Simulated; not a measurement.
# Electron bands of CuSe₂

A single layer of CuSe₂ with a hexagonal cell, 2.9 Å from its lowest to its highest nuclei, with a = 3.451 Å in the plane. The bands below were taken from a PBE calculation by the program (a plane-wave cutoff of 420 eV and 12 × 12 × 1 k-points). Dots are the computed points. Zero is the Fermi level.

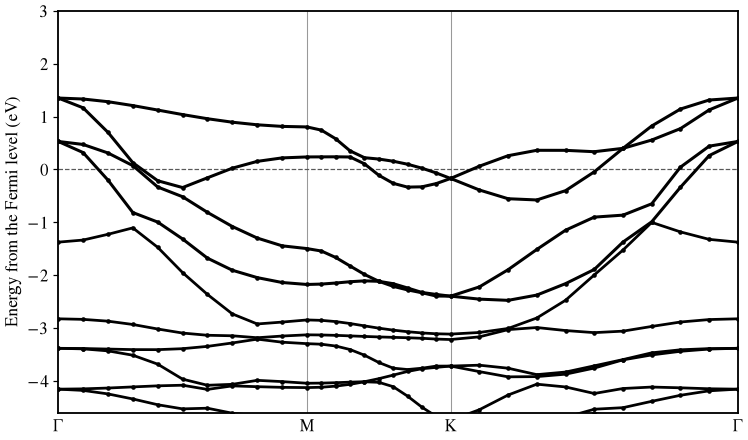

There is no gap: four bands pass through the Fermi level on the path. The lowest of them runs from −2.48 eV between K and Γ (about 20 % of the way from K) to 0.53 eV at Γ. Another, higher up, runs from −2.40 eV at K to 0.53 eV at Γ. The run leaves out spin–orbit coupling, which splits some of these bands by up to a few tenths of an eV.

Cost of the run (SCF and bands, PBE, CuSe2, 3 atoms, k-mesh 12×12×1, cutoff 420 eV): 5.4 s of wall time on 8 threads of Arm Neoverse V2, shared host.
